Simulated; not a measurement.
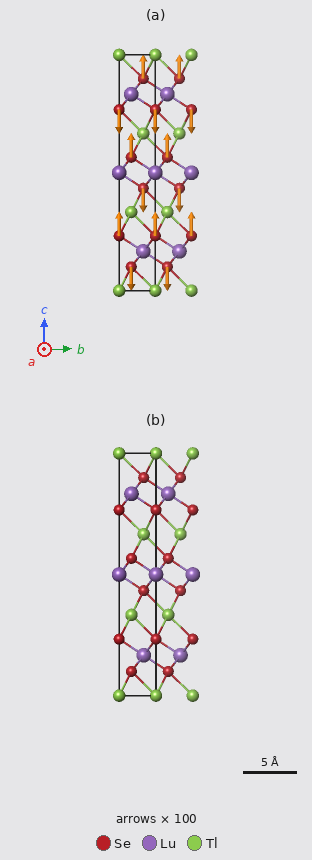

The structure of crystalline LuTlSe2 (a generated structure, set up in R-3m) before (top) and after (bottom) a relaxation, at one scale. The orange arrows give the displacements (the part carried along by the change of the cell is left out), magnified 100 times.

Style: ball-and-stick. Shown: the conventional cell (3 times the calculation's cell), repeated 1 × 2 × 1 with one cell outlined, along the a axis. Lengths and directions refer to the drawn axes.

The start is a swapped structure.

These are results of an electronic-structure code, DFT, PAW plane waves, r2SCAN, not measurements. (plane-wave cutoff 500 eV; k-point mesh 7 × 7 × 7; occupations fermi dirac; smearing width 0.1 eV; no spin polarisation; cell and atoms relaxed; at most 60 steps)

What changed between the two?

Over 2 accepted moves (4 points after the start) the energy falls by 0.103 eV per cell of the calculation. The largest force component goes from 0.56 to 0.0085 eV/Å. The pressure goes from 4.37 to 0.01 GPa. The line search rejected the trial step at point 1 of the run. The SCF was repeated once at an unchanged geometry on a basis and grid sized afresh for the cell, which shifted the energy by 0.8 meV per cell of the calculation at most. The largest moves relative to the cell, 0.023 Å, are those of Se atoms. Lu and Tl stay in place. The drawn cell changes as follows: a = b 4.009 → 4.082 Å (+1.8 %), c 22.646 → 23.269 Å (+2.7 %); the volume changes by +6.6 %. Near-neighbour distances that change, for instance: Lu–Se 2.752 → 2.822 Å, Se–Tl 3.253 → 3.311 Å. The space group stays R-3m (No. 166).

The run behind this (4 atoms in its input) took 2 min on 2 threads of Arm Neoverse V1, with a peak memory of 0.77 GiB. Command: `dft run input.yaml --threads 2 --pin off --max-ram 2560MiB --backend cpu --events-out ev --progress --plain --runs-dir out`. The host was shared, and the program was a development build.
